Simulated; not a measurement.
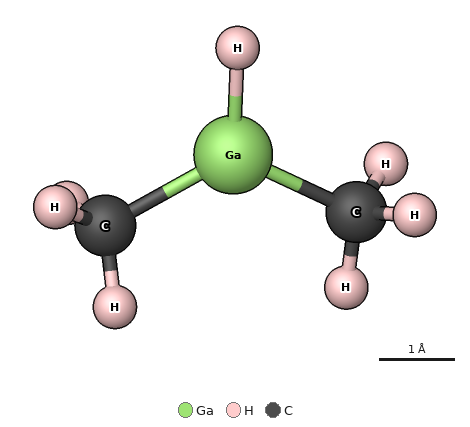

**Figure 1.** The starting structure (ball-and-stick view, seen at a tilt). Sticks mark near contacts. Bond lengths as drawn: C–Ga 1.97 Å, C–H 1.10 to 1.11 Å and Ga–H 1.57 Å.

## Molecular dynamics of C2H7Ga (part 1 of 3)

C2H7Ga, computed with RKS r2SCAN/def2-SVP.

It belongs to a series of runs on one base structure; here: dynamics from the start.

### The input
```yaml
crystal:
  periodic: [false, false, false]
  atoms:
    - { symbol: Ga, position_ang: [0.002183, 0.011833, -0.027325] }
    - { symbol: H, position_ang: [-0.016997, -0.022276, 1.547178] }
    - { symbol: C, position_ang: [1.723756, 0.022957, -0.977876] }
    - { symbol: H, position_ang: [2.05087, -1.022274, -1.125127] }
    - { symbol: H, position_ang: [1.648471, 0.48074, -1.976573] }
    - { symbol: H, position_ang: [2.519303, 0.528063, -0.409077] }
    - { symbol: C, position_ang: [-1.711851, 0.003902, -0.992673] }
    - { symbol: H, position_ang: [-2.278812, -0.910778, -0.748594] }
    - { symbol: H, position_ang: [-2.340467, 0.849519, -0.665852] }
    - { symbol: H, position_ang: [-1.596356, 0.058214, -2.08558] }
basis:
  gaussian: { orbitals: def2-SVP }
hamiltonian:
  xc: r2scan
md:
  timestep: 0.25
  n_steps: 166
  ensemble: nve
  temperature: 400.0
  initial_velocities: maxwell_boltzmann
  seed: 183019
```

Command:
```bash
dft run input.yaml --threads 4 --pin off --max-ram 5120MiB --backend cpu --events-out ev --progress --plain --runs-dir out
```

### Output
```
Engine: dft, aarch64-unknown-linux-gnu
Functional definition: r2SCAN
  parameter k0 = 0.174
  parameter k1 = 0.065
  parameter a1 = 4.9479
  exchange = r2scan_x(k0 = k0, k1 = k1, a1 = a1)
  correlation = r2scan_c
1077 factors; their error is unknown
mean field evaluation 1: about -54544.3012 eV, gradient 7.2e1 eV
mean field evaluation 2: about -54532.7551 eV, gradient 9.4e1 eV
mean field evaluation 4: about -54556.1224 eV, gradient 3.6e0 eV
mean field evaluation 8: about -54556.1450 eV, gradient 3.2e-2 eV
mean field evaluation 16: about -54556.1039 eV, gradient 2.3e-5 eV
mean field -54556.10388939 eV, -2004.8998384797 hartree, gradient 2.3e-5 eV, S^2 0.000000; 0 other end points of the search recorded, 0 dependent functions left out
the calculation of the forces begins
reference -54556.10390064 eV, -2004.8998388931 hartree; 25, 25 occupied and 70, 70 virtual orbitals, 1077 factors
md step     0: t =     0.00 fs  T =   400.0 K  F+E_penalty+E_count = -54556.10388939 eV  E_kin = 0.413632 eV  conserved = -54555.69025739 eV  (26 SCF iters)
these checks for a lower state are left out or cut short: starts, cluster_reference, orbital_swaps, neighbouring_geometries, increment
1077 factors; their error is unknown
mean field -54556.09999012 eV, -2004.8996951843 hartree, gradient 2.0e-5 eV, S^2 0.000000; 0 other end points of the search recorded, 0 dependent functions left out
the calculation of the forces begins
reference -54556.10000137 eV, -2004.8996955977 hartree; 25, 25 occupied and 70, 70 virtual orbitals, 1077 factors
md step     1: t =     0.25 fs  T =   396.3 K  F+E_penalty+E_count = -54556.09999012 eV  E_kin = 0.409763 eV  conserved = -54555.69022758 eV  (30 SCF iters)
[... from here on the SCF iterations and repeated set-up lines of each step are left out, up to the last step ...]
md step     2: t =     0.50 fs  T =   385.2 K  F+E_penalty+E_count = -54556.08850044 eV  E_kin = 0.398334 eV  conserved = -54555.69016610 eV  (30 SCF iters)
md step     3: t =     0.75 fs  T =   367.7 K  F+E_penalty+E_count = -54556.07035078 eV  E_kin = 0.380271 eV  conserved = -54555.69007947 eV  (30 SCF iters)
md step     4: t =     1.00 fs  T =   345.1 K  F+E_penalty+E_count = -54556.04687784 eV  E_kin = 0.356903 eV  conserved = -54555.68997502 eV  (30 SCF iters)
md step     5: t =     1.25 fs  T =   319.0 K  F+E_penalty+E_count = -54556.01970487 eV  E_kin = 0.329843 eV  conserved = -54555.68986187 eV  (30 SCF iters)
md step     6: t =     1.50 fs  T =   290.9 K  F+E_penalty+E_count = -54555.99060692 eV  E_kin = 0.300859 eV  conserved = -54555.68974805 eV  (30 SCF iters)
md step     7: t =     1.75 fs  T =   262.8 K  F+E_penalty+E_count = -54555.96137729 eV  E_kin = 0.271736 eV  conserved = -54555.68964172 eV  (29 SCF iters)
md step     8: t =     2.00 fs  T =   236.1 K  F+E_penalty+E_count = -54555.93369690 eV  E_kin = 0.244147 eV  conserved = -54555.68954994 eV  (29 SCF iters)
md step     9: t =     2.25 fs  T =   212.3 K  F+E_penalty+E_count = -54555.90901922 eV  E_kin = 0.219541 eV  conserved = -54555.68947866 eV  (30 SCF iters)
md step    10: t =     2.50 fs  T =   192.5 K  F+E_penalty+E_count = -54555.88847682 eV  E_kin = 0.199045 eV  conserved = -54555.68943164 eV  (29 SCF iters)
md step    11: t =     2.75 fs  T =   177.4 K  F+E_penalty+E_count = -54555.87281950 eV  E_kin = 0.183409 eV  conserved = -54555.68941052 eV  (30 SCF iters)
md step    12: t =     3.00 fs  T =   167.3 K  F+E_penalty+E_count = -54555.86238666 eV  E_kin = 0.172972 eV  conserved = -54555.68941473 eV  (30 SCF iters)
md step    13: t =     3.25 fs  T =   162.1 K  F+E_penalty+E_count = -54555.85711477 eV  E_kin = 0.167673 eV  conserved = -54555.68944195 eV  (30 SCF iters)
md step    14: t =     3.50 fs  T =   161.6 K  F+E_penalty+E_count = -54555.85657470 eV  E_kin = 0.167087 eV  conserved = -54555.68948807 eV  (29 SCF iters)
md step    15: t =     3.75 fs  T =   164.9 K  F+E_penalty+E_count = -54555.86003300 eV  E_kin = 0.170485 eV  conserved = -54555.68954843 eV  (30 SCF iters)
md step    16: t =     4.00 fs  T =   171.1 K  F+E_penalty+E_count = -54555.86652579 eV  E_kin = 0.176908 eV  conserved = -54555.68961824 eV  (30 SCF iters)
md step    17: t =     4.25 fs  T =   179.1 K  F+E_penalty+E_count = -54555.87493705 eV  E_kin = 0.185244 eV  conserved = -54555.68969292 eV  (28 SCF iters)
md step    18: t =     4.50 fs  T =   187.9 K  F+E_penalty+E_count = -54555.88407441 eV  E_kin = 0.194306 eV  conserved = -54555.68976830 eV  (29 SCF iters)
md step    19: t =     4.75 fs  T =   196.2 K  F+E_penalty+E_count = -54555.89273897 eV  E_kin = 0.202898 eV  conserved = -54555.68984062 eV  (30 SCF iters)
md step    20: t =     5.00 fs  T =   203.0 K  F+E_penalty+E_count = -54555.89978910 eV  E_kin = 0.209883 eV  conserved = -54555.68990642 eV  (30 SCF iters)
md step    21: t =     5.25 fs  T =   207.2 K  F+E_penalty+E_count = -54555.90420045 eV  E_kin = 0.214238 eV  conserved = -54555.68996207 eV  (29 SCF iters)
md step    22: t =     5.50 fs  T =   208.0 K  F+E_penalty+E_count = -54555.90512668 eV  E_kin = 0.215123 eV  conserved = -54555.69000365 eV  (30 SCF iters)
md step    23: t =     5.75 fs  T =   205.0 K  F+E_penalty+E_count = -54555.90196365 eV  E_kin = 0.211937 eV  conserved = -54555.69002685 eV  (30 SCF iters)
md step    24: t =     6.00 fs  T =   197.7 K  F+E_penalty+E_count = -54555.89441730 eV  E_kin = 0.204390 eV  conserved = -54555.69002715 eV  (30 SCF iters)
md step    25: t =     6.25 fs  T =   186.2 K  F+E_penalty+E_count = -54555.88257208 eV  E_kin = 0.192572 eV  conserved = -54555.69000052 eV  (30 SCF iters)
md step    26: t =     6.50 fs  T =   171.2 K  F+E_penalty+E_count = -54555.86694914 eV  E_kin = 0.177005 eV  conserved = -54555.68994438 eV  (29 SCF iters)
md step    27: t =     6.75 fs  T =   153.5 K  F+E_penalty+E_count = -54555.84853919 eV  E_kin = 0.158680 eV  conserved = -54555.68985889 eV  (29 SCF iters)
md step    28: t =     7.00 fs  T =   134.5 K  F+E_penalty+E_count = -54555.82879131 eV  E_kin = 0.139043 eV  conserved = -54555.68974809 eV  (30 SCF iters)
md step    29: t =     7.25 fs  T =   116.0 K  F+E_penalty+E_count = -54555.80953914 eV  E_kin = 0.119918 eV  conserved = -54555.68962111 eV  (29 SCF iters)
md step    30: t =     7.50 fs  T =   100.0 K  F+E_penalty+E_count = -54555.79285136 eV  E_kin = 0.103360 eV  conserved = -54555.68949179 eV  (30 SCF iters)
md step    31: t =     7.75 fs  T =    88.4 K  F+E_penalty+E_count = -54555.78081082 eV  E_kin = 0.091433 eV  conserved = -54555.68937736 eV  (30 SCF iters)
md step    32: t =     8.00 fs  T =    83.1 K  F+E_penalty+E_count = -54555.77524477 eV  E_kin = 0.085949 eV  conserved = -54555.68929564 eV  (23 SCF iters)
md step    33: t =     8.25 fs  T =    85.3 K  F+E_penalty+E_count = -54555.77744926 eV  E_kin = 0.088188 eV  conserved = -54555.68926142 eV  (23 SCF iters)
md step    34: t =     8.50 fs  T =    95.4 K  F+E_penalty+E_count = -54555.78796285 eV  E_kin = 0.098680 eV  conserved = -54555.68928293 eV  (23 SCF iters)
md step    35: t =     8.75 fs  T =   113.2 K  F+E_penalty+E_count = -54555.80644146 eV  E_kin = 0.117082 eV  conserved = -54555.68935970 eV  (23 SCF iters)
md step    36: t =     9.00 fs  T =   137.5 K  F+E_penalty+E_count = -54555.83166740 eV  E_kin = 0.142185 eV  conserved = -54555.68948235 eV  (29 SCF iters)
md step    37: t =     9.25 fs  T =   166.4 K  F+E_penalty+E_count = -54555.86169443 eV  E_kin = 0.172060 eV  conserved = -54555.68963463 eV  (27 SCF iters)
md step    38: t =     9.50 fs  T =   197.6 K  F+E_penalty+E_count = -54555.89409920 eV  E_kin = 0.204302 eV  conserved = -54555.68979679 eV  (29 SCF iters)
md step    39: t =     9.75 fs  T =   228.5 K  F+E_penalty+E_count = -54555.92628773 eV  E_kin = 0.236338 eV  conserved = -54555.68994938 eV  (29 SCF iters)
md step    40: t =    10.00 fs  T =   257.0 K  F+E_penalty+E_count = -54555.95579914 eV  E_kin = 0.265723 eV  conserved = -54555.69007643 eV  (29 SCF iters)
md step    41: t =    10.25 fs  T =   280.8 K  F+E_penalty+E_count = -54555.98055924 eV  E_kin = 0.290392 eV  conserved = -54555.69016712 eV  (29 SCF iters)
md step    42: t =    10.50 fs  T =   298.7 K  F+E_penalty+E_count = -54555.99905534 eV  E_kin = 0.308839 eV  conserved = -54555.69021636 eV  (30 SCF iters)
md step    43: t =    10.75 fs  T =   309.6 K  F+E_penalty+E_count = -54556.01042385 eV  E_kin = 0.320200 eV  conserved = -54555.69022409 eV  (30 SCF iters)
md step    44: t =    11.00 fs  T =   313.6 K  F+E_penalty+E_count = -54556.01445955 eV  E_kin = 0.324266 eV  conserved = -54555.69019374 eV  (29 SCF iters)
md step    45: t =    11.25 fs  T =   310.8 K  F+E_penalty+E_count = -54556.01156456 eV  E_kin = 0.321433 eV  conserved = -54555.69013184 eV  (30 SCF iters)
md step    46: t =    11.50 fs  T =   302.3 K  F+E_penalty+E_count = -54556.00265172 eV  E_kin = 0.312605 eV  conserved = -54555.69004635 eV  (30 SCF iters)
md step    47: t =    11.75 fs  T =   289.2 K  F+E_penalty+E_count = -54555.98902145 eV  E_kin = 0.299076 eV  conserved = -54555.68994589 eV  (30 SCF iters)
md step    48: t =    12.00 fs  T =   273.1 K  F+E_penalty+E_count = -54555.97222398 eV  E_kin = 0.282384 eV  conserved = -54555.68983949 eV  (30 SCF iters)
md step    49: t =    12.25 fs  T =   255.5 K  F+E_penalty+E_count = -54555.95391639 eV  E_kin = 0.264181 eV  conserved = -54555.68973577 eV  (29 SCF iters)
md step    50: t =    12.50 fs  T =   238.0 K  F+E_penalty+E_count = -54555.93572442 eV  E_kin = 0.246082 eV  conserved = -54555.68964258 eV  (29 SCF iters)
md step    51: t =    12.75 fs  T =   222.0 K  F+E_penalty+E_count = -54555.91911625 eV  E_kin = 0.229550 eV  conserved = -54555.68956648 eV  (30 SCF iters)
md step    52: t =    13.00 fs  T =   208.7 K  F+E_penalty+E_count = -54555.90529675 eV  E_kin = 0.215785 eV  conserved = -54555.68951220 eV  (30 SCF iters)
md step    53: t =    13.25 fs  T =   198.9 K  F+E_penalty+E_count = -54555.89513041 eV  E_kin = 0.205648 eV  conserved = -54555.68948231 eV  (30 SCF iters)
md step    54: t =    13.50 fs  T =   193.0 K  F+E_penalty+E_count = -54555.88909847 eV  E_kin = 0.199621 eV  conserved = -54555.68947702 eV  (30 SCF iters)
md step    55: t =    13.75 fs  T =   191.3 K  F+E_penalty+E_count = -54555.88729298 eV  E_kin = 0.197799 eV  conserved = -54555.68949445 eV  (30 SCF iters)
md step    56: t =    14.00 fs  T =   193.3 K  F+E_penalty+E_count = -54555.88944510 eV  E_kin = 0.199914 eV  conserved = -54555.68953089 eV  (28 SCF iters)
md step    57: t =    14.25 fs  T =   198.6 K  F+E_penalty+E_count = -54555.89498137 eV  E_kin = 0.205400 eV  conserved = -54555.68958159 eV  (30 SCF iters)
md step    58: t =    14.50 fs  T =   206.4 K  F+E_penalty+E_count = -54555.90309773 eV  E_kin = 0.213456 eV  conserved = -54555.68964140 eV  (30 SCF iters)
md step    59: t =    14.75 fs  T =   215.8 K  F+E_penalty+E_count = -54555.91284080 eV  E_kin = 0.223135 eV  conserved = -54555.68970545 eV  (29 SCF iters)
md step    60: t =    15.00 fs  T =   225.7 K  F+E_penalty+E_count = -54555.92318633 eV  E_kin = 0.233417 eV  conserved = -54555.68976955 eV  (30 SCF iters)
md step    61: t =    15.25 fs  T =   235.3 K  F+E_penalty+E_count = -54555.93310815 eV  E_kin = 0.243278 eV  conserved = -54555.68983021 eV  (29 SCF iters)
md step    62: t =    15.50 fs  T =   243.5 K  F+E_penalty+E_count = -54555.94163504 eV  E_kin = 0.251750 eV  conserved = -54555.68988493 eV  (29 SCF iters)
md step    63: t =    15.75 fs  T =   249.5 K  F+E_penalty+E_count = -54555.94789512 eV  E_kin = 0.257963 eV  conserved = -54555.68993168 eV  (30 SCF iters)
md step    64: t =    16.00 fs  T =   252.6 K  F+E_penalty+E_count = -54555.95115186 eV  E_kin = 0.261183 eV  conserved = -54555.68996871 eV  (30 SCF iters)
md step    65: t =    16.25 fs  T =   252.2 K  F+E_penalty+E_count = -54555.95083552 eV  E_kin = 0.260841 eV  conserved = -54555.68999411 eV  (30 SCF iters)
md step    66: t =    16.50 fs  T =   248.1 K  F+E_penalty+E_count = -54555.94657481 eV  E_kin = 0.256569 eV  conserved = -54555.69000579 eV  (29 SCF iters)
md step    67: t =    16.75 fs  T =   240.0 K  F+E_penalty+E_count = -54555.93823075 eV  E_kin = 0.248229 eV  conserved = -54555.69000139 eV  (30 SCF iters)
md step    68: t =    17.00 fs  T =   228.2 K  F+E_penalty+E_count = -54555.92593259 eV  E_kin = 0.235954 eV  conserved = -54555.68997856 eV  (29 SCF iters)
md step    69: t =    17.25 fs  T =   212.9 K  F+E_penalty+E_count = -54555.91011170 eV  E_kin = 0.220176 eV  conserved = -54555.68993540 eV  (30 SCF iters)
md step    70: t =    17.50 fs  T =   195.0 K  F+E_penalty+E_count = -54555.89152548 eV  E_kin = 0.201654 eV  conserved = -54555.68987167 eV  (30 SCF iters)
md step    71: t =    17.75 fs  T =   175.5 K  F+E_penalty+E_count = -54555.87125769 eV  E_kin = 0.181469 eV  conserved = -54555.68978897 eV  (29 SCF iters)
md step    72: t =    18.00 fs  T =   155.7 K  F+E_penalty+E_count = -54555.85068556 eV  E_kin = 0.160994 eV  conserved = -54555.68969186 eV  (29 SCF iters)
md step    73: t =    18.25 fs  T =   137.1 K  F+E_penalty+E_count = -54555.83140177 eV  E_kin = 0.141814 eV  conserved = -54555.68958822 eV  (29 SCF iters)
md step    74: t =    18.50 fs  T =   121.5 K  F+E_penalty+E_count = -54555.81508677 eV  E_kin = 0.125598 eV  conserved = -54555.68948886 eV  (30 SCF iters)
md step    75: t =    18.75 fs  T =   110.2 K  F+E_penalty+E_count = -54555.80333691 eV  E_kin = 0.113930 eV  conserved = -54555.68940644 eV  (27 SCF iters)
md step    76: t =    19.00 fs  T =   104.6 K  F+E_penalty+E_count = -54555.79746710 eV  E_kin = 0.108114 eV  conserved = -54555.68935338 eV  (29 SCF iters)
md step    77: t =    19.25 fs  T =   105.4 K  F+E_penalty+E_count = -54555.79831908 eV  E_kin = 0.108980 eV  conserved = -54555.68933942 eV  (30 SCF iters)
md step    78: t =    19.50 fs  T =   112.9 K  F+E_penalty+E_count = -54555.80611270 eV  E_kin = 0.116743 eV  conserved = -54555.68936934 eV  (30 SCF iters)
md step    79: t =    19.75 fs  T =   126.6 K  F+E_penalty+E_count = -54555.82037391 eV  E_kin = 0.130932 eV  conserved = -54555.68944163 eV  (30 SCF iters)
md step    80: t =    20.00 fs  T =   145.5 K  F+E_penalty+E_count = -54555.83996009 eV  E_kin = 0.150412 eV  conserved = -54555.68954839 eV  (29 SCF iters)
md step    81: t =    20.25 fs  T =   167.8 K  F+E_penalty+E_count = -54555.86318308 eV  E_kin = 0.173506 eV  conserved = -54555.68967669 eV  (29 SCF iters)
md step    82: t =    20.50 fs  T =   191.7 K  F+E_penalty+E_count = -54555.88800996 eV  E_kin = 0.198199 eV  conserved = -54555.68981090 eV  (29 SCF iters)
md step    83: t =    20.75 fs  T =   215.0 K  F+E_penalty+E_count = -54555.91230644 eV  E_kin = 0.222371 eV  conserved = -54555.68993530 eV  (29 SCF iters)
md step    84: t =    21.00 fs  T =   236.0 K  F+E_penalty+E_count = -54555.93408212 eV  E_kin = 0.244046 eV  conserved = -54555.69003655 eV  (30 SCF iters)
md step    85: t =    21.25 fs  T =   253.0 K  F+E_penalty+E_count = -54555.95170101 eV  E_kin = 0.261596 eV  conserved = -54555.69010524 eV  (29 SCF iters)
md step    86: t =    21.50 fs  T =   264.9 K  F+E_penalty+E_count = -54555.96403199 eV  E_kin = 0.273895 eV  conserved = -54555.69013659 eV  (29 SCF iters)
md step    87: t =    21.75 fs  T =   271.2 K  F+E_penalty+E_count = -54555.97052820 eV  E_kin = 0.280398 eV  conserved = -54555.69013024 eV  (30 SCF iters)
md step    88: t =    22.00 fs  T =   271.9 K  F+E_penalty+E_count = -54555.97123632 eV  E_kin = 0.281147 eV  conserved = -54555.69008977 eV  (30 SCF iters)
md step    89: t =    22.25 fs  T =   267.6 K  F+E_penalty+E_count = -54555.96674387 eV  E_kin = 0.276722 eV  conserved = -54555.69002185 eV  (29 SCF iters)
md step    90: t =    22.50 fs  T =   259.3 K  F+E_penalty+E_count = -54555.95807739 eV  E_kin = 0.268142 eV  conserved = -54555.68993515 eV  (30 SCF iters)
md step    91: t =    22.75 fs  T =   248.3 K  F+E_penalty+E_count = -54555.94656679 eV  E_kin = 0.256727 eV  conserved = -54555.68983950 eV  (30 SCF iters)
md step    92: t =    23.00 fs  T =   235.9 K  F+E_penalty+E_count = -54555.93369173 eV  E_kin = 0.243947 eV  conserved = -54555.68974474 eV  (29 SCF iters)
md step    93: t =    23.25 fs  T =   223.6 K  F+E_penalty+E_count = -54555.92092676 eV  E_kin = 0.231267 eV  conserved = -54555.68965983 eV  (30 SCF iters)
md step    94: t =    23.50 fs  T =   212.8 K  F+E_penalty+E_count = -54555.90960040 eV  E_kin = 0.220009 eV  conserved = -54555.68959165 eV  (28 SCF iters)
md step    95: t =    23.75 fs  T =   204.3 K  F+E_penalty+E_count = -54555.90078294 eV  E_kin = 0.211238 eV  conserved = -54555.68954494 eV  (30 SCF iters)
```

The r2SCAN/def2-SVP dynamics run behind this (10 atoms in its input) took 3.9 min on 4 threads of Arm Neoverse V2, with a peak memory of 0.18 GiB. The host was shared with other jobs. The program was a development build.
